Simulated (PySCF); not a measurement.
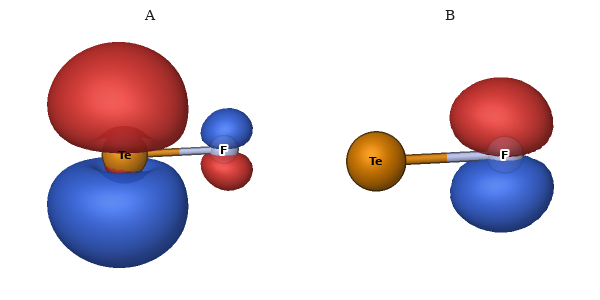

Figure. TeF (charge −1). Two frontier orbitals, each drawn at the value that holds 80 % of its norm (blue and red are the two phases), in no order; of a degenerate pair one member is drawn.

Core potentials replace the inner electrons of Te.

The calculation used PBE0/aug-cc-pVDZ(-PP), non-relativistic Hamiltonian with scalar-relativistic core potentials where named, at a bond length of 2.035 Å (PySCF).

Label each orbital by symmetry, say whether it is occupied, and order them by energy.

Answer. Orbital B: π, occupied, −5.47 eV; mainly on F (95 %).
Orbital A: π, occupied, −0.41 eV; mainly on Te (95 %).
